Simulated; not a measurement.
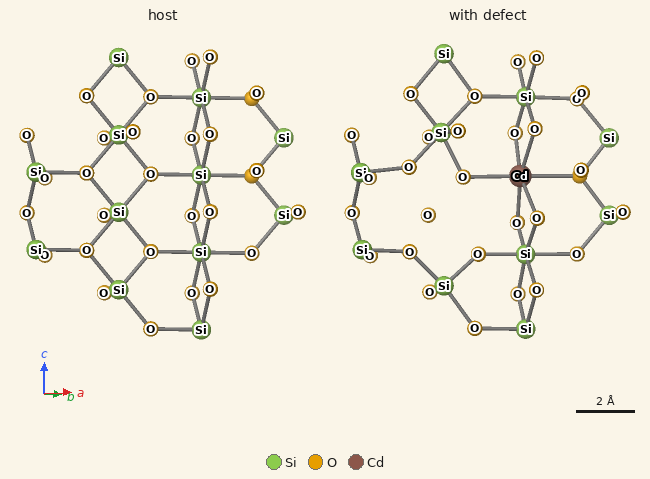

Left: perfect SiO2. Right: the same region with a pair of point defects, after relaxing the atoms in a supercell of 72 sites. The picture is a ball-and-stick view of the atoms within 5.2 Å of one point, in a slice 4.2 Å thick across the line of sight, seen from a free direction.

Theory: DFT, PBEsol, PAW, plane waves. Set-up: plane-wave cutoff 420 eV; k-point mesh 1 × 1 × 1; mesh shifted by (0.25, 0.25, 0.25); collinear spin. Fermi-Dirac smearing of 0.01 eV. The axes drawn are those of the host's conventional cell.

> Which defect is it?

A silicon atom is replaced by cadmium and a silicon atom is taken out (a vacancy), the two sites 3.3 Å apart.

The charge state of the cell is 0.

> How does the lattice respond?

In the host the Si atom has 6 O at 1.77 to 1.81 Å; the Cd atom ends with 6 O at 2.01 to 2.13 Å. Around the empty Si site the host had 6 O at 1.77 to 1.81 Å; after relaxation the nearest atoms are 1 O at 1.42 Å. Of the host's atoms, an oxygen atom moves furthest from its site, by 0.47 Å. The Cd atom itself moves about 0.22 Å from where it was put, the exact value depending on how a shift of the host is counted. The cell's net moment is 2.00 μB.

Limits of the set-up: the periodic images lie only 8.0 Å apart, so the values are limited by the cell's size.

The PBEsol relaxation behind this (71 atoms in its input) took 11 s (wall time) on one NVIDIA GB200 GPU, with 8 threads of Arm Neoverse V2. The command was `dft run in.yaml --threads 8 --pin off --max-ram 118750MiB --runs-dir r --events-out ev --progress --plain --backend cuda --devices 0, --max-vram 170GiB`. The machine was shared, and the program was a development build.
